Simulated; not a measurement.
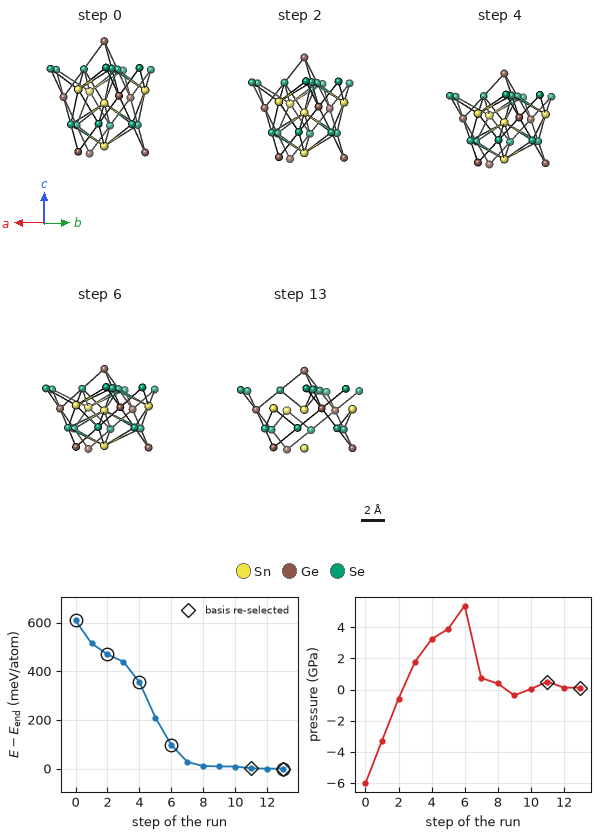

Frames of a relaxation of solid Sn2GeSe3 (a generated structure, set up in R-3m) (coarse preliminary run), marked on the history of the run. The picture is a ball-and-stick view of the atoms within 5.8 Å of the atom that moves most (axes of the conventional cell (3 times the calculation's cell)), seen from a free direction. Lengths and directions refer to the drawn axes.

All numbers below come from DFT PBE, scalar-relativistic, plane waves, PAW.

Input file:
```yaml
crystal:
  lattice:
    - [3.17703976, 1.83426476, 4.94911679]
    - [-3.17703976, 1.83426476, 4.94911679]
    - [0.0, -3.66852952, 4.94911679]
  atoms:
    - { symbol: Sn, position: [0.62775701, 0.62775701, 0.62775701] }
    - { symbol: Sn, position: [0.37224299, 0.37224299, 0.37224299] }
    - { symbol: Ge, position: [0.0, 0.0, 0.0] }
    - { symbol: Se, position: [0.0, 0.5, 0.0] }
    - { symbol: Se, position: [0.5, 0.0, 0.0] }
    - { symbol: Se, position: [0.0, 0.0, 0.5] }
basis:
  ecutwfc: 420
kpoints:
  mp_grid: { grid: [3, 3, 3] }
hamiltonian:
  xc: pbe
scf:
  occupations: { method: gaussian, width: 0.1 }
  lower_state_search: "off"
output:
  forces: true
  stress: true
  eigenvalues: true
relax:
  adjacent_minimum: "off"
  f_tol: 0.04
  max_steps: 70
  cell: { stress_tol: 0.4 }
```

Launched with:
```bash
dft run input.yaml --threads 1 --pin off --max-ram 2560MiB --backend cpu --events-out ev --progress --plain --runs-dir out
```

Question: What happens along the run?

Answer: Over 11 accepted moves (13 points after the start) the energy falls by 609 meV per atom. The largest force component goes from 0.19 to 0.0045 eV/Å. The pressure goes from −6.02 to 0.12 GPa. At 2 points the geometry stayed and the basis and grid were re-selected for the new cell (energy shift of 7.3 meV per atom at most each time). The largest moves relative to the cell, 0.39 Å, are those of Sn1 and Sn2. Sn1 goes along +c. Ge and Se stay in place. The volume changes by −2.7 %, with a = b 6.354 → 7.505 Å (+18.1 %), c 14.847 → 10.357 Å (−30.2 %). Some distances before and after: Sn1–Se4 3.561 → 2.779 Å, Se4–Se5 3.177 → 3.752 Å, Sn1–Se4 (another image) 3.700 → 4.125 Å, Ge3–Se4 3.080 → 2.770 Å. The space group stays R-3m (No. 166). Energy changes below include the shifts from bases selected anew. From step 0 to 2: Sn atoms move most (0.07 Å), volume −14.5 %, energy −139 meV per atom. From step 2 to 4: Sn atoms move most (0.05 Å), volume −3.7 %, energy −114 meV per atom. From step 4 to 6: Sn atoms move most (0.12 Å), volume +1.1 %, energy −258 meV per atom. From step 6 to 13: Sn atoms move most (0.18 Å), volume +16.8 %, energy −97.0 meV per atom.

The PBE cell relaxation behind this (6 atoms in its input) took 2.3 min on one thread of Intel Xeon at 2.5 GHz (Skylake/Cascade Lake), with a peak memory of 0.51 GiB. The host was shared with other jobs. The program was a development build.
